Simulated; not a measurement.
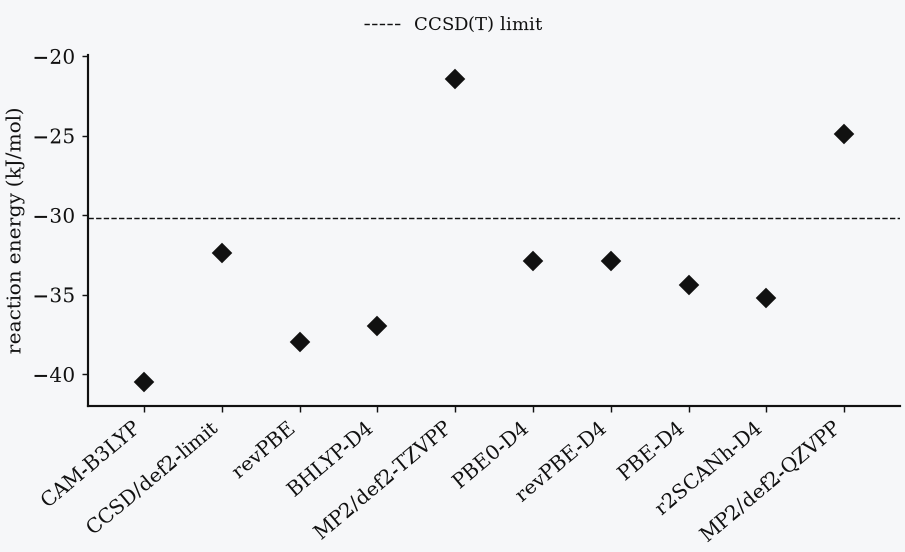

Electronic reaction energy of SiSbH₅O ([OH][SbH][SiH3]) + HF (F) → SiSbH₄F ([F][SbH][SiH3]) + H₂O (O) (SMILES in brackets) at several levels (functionals in def2-TZVPP unless a basis is named), isolated molecules at PBE0-D4 triple-zeta geometries, minima by their frequencies, no zero-point or thermal terms. The line is frozen-core CCSD(T) at the basis limit (MP2 extrapolated from triple and quadruple zeta, plus CCSD(T) less MP2 in a smaller set). No dispersion term is added to CAM-B3LYP and revPBE. The distance of MP2/def2-TZVPP and MP2/def2-QZVPP to the limit includes basis error. Core potentials past Kr. The limit lies 4.3 kJ/mol from CCSD(T)/def2-TZVPP, so the line itself is uncertain by a part of that.

Q: What do zero-point energy and temperature add?

A: Zero-point change 1.6 kJ/mol; at 298.15 K and 1 bar the CCSD(T) limit plus thermal terms gives an enthalpy of reaction of −29.0 and a free energy of −30.6 kJ/mol (harmonic PBE0-D4 modes, ideal gas).

Q: What range do the values span, the line included?

A: From −40.5 kJ/mol (CAM-B3LYP) to −21.5 kJ/mol (MP2/def2-TZVPP).

Known limits of this run: outer-core shells are correlated without core-valence functions, which makes the correlated values less sure; spin-orbit coupling is left out, and with Sb it can shift these values.
